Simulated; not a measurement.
# La on the Au(111) surface

La atoms on one face of an Au(111) slab of four planes, one for every nine atoms of the outermost plane. The atoms were relaxed with PBE. Deeper planes are drawn paler.

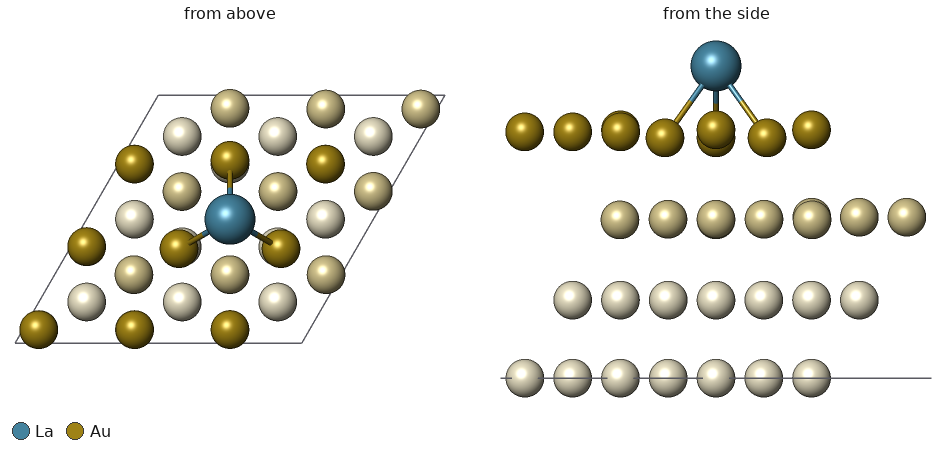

Each La sits in a hollow between three atoms, 2.03 Å above the outermost plane of Au, with La–Au distances of 2.81 Å. No atom of the second plane lies below it, which makes it the fcc hollow. Whether another site would be lower in energy isn't told by this run.

Measured cost: 30 min on 4 threads of Arm Neoverse V1, shared host (relaxation of atoms, PBE, LaAu36, 37 atoms, k-mesh 4×4×1, cutoff 420 eV).
